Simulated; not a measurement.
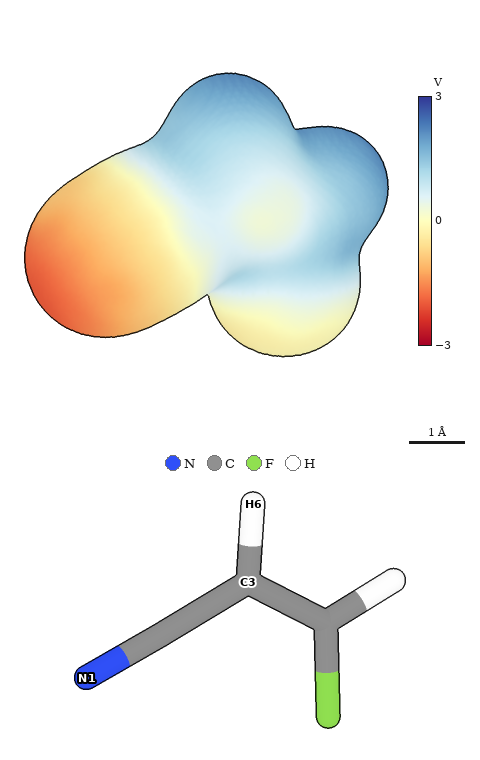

*C₃H₂FN (SMILES N#CC=CF). The molecular electrostatic potential painted on the density surface at 0.004 e/bohr³, seen at a tilt; the colour scale runs from red (negative) to blue (positive). The bare structure is drawn below in the same view.*

Theory: RKS revPBE/def2-SVP.

Input

```
crystal:
  periodic: [false, false, false]
  atoms:
    - { symbol: "N", position_ang: [0.6994, -2.1537, 1.3183] }
    - { symbol: C, position_ang: [0.3659, -1.0577, 0.9128] }
    - { symbol: C, position_ang: [-0.0072, 0.2329, 0.4164] }
    - { symbol: C, position_ang: [-0.1803, 0.4561, -0.8576] }
    - { symbol: F, position_ang: [0.02903, -0.50984, -1.78215] }
    - { symbol: H, position_ang: [-0.006, 1.0666, 1.1362] }
    - { symbol: H, position_ang: [-0.30252, 1.41436, -1.34729] }
basis:
  gaussian: { orbitals: def2-SVP }
hamiltonian:
  xc: revpbe
relax:
  f_tol: 0.015
  max_steps: 40
output:
  orbitals: {}
```

Command:

```sh
dft run input.yaml --threads 1 --pin off --max-ram 2048MiB --backend cpu --events-out ev --progress --plain --runs-dir out
```

The fields are those of the relaxed geometry.

> Where is the surface potential most negative and most positive?

The most negative region (about −1.9 V) lies over N1, the most positive (about +2.2 V) over H7. N1 is a likely acceptor of a hydrogen bond.

Cost: the revPBE/def2-SVP relaxation behind this (7 atoms in its input) needed 9.3 s of wall time on one thread of AMD EPYC 9R45 (Zen 5), with a peak memory of 0.13 GiB. The host was shared, so the time is rough. The program was a development build.
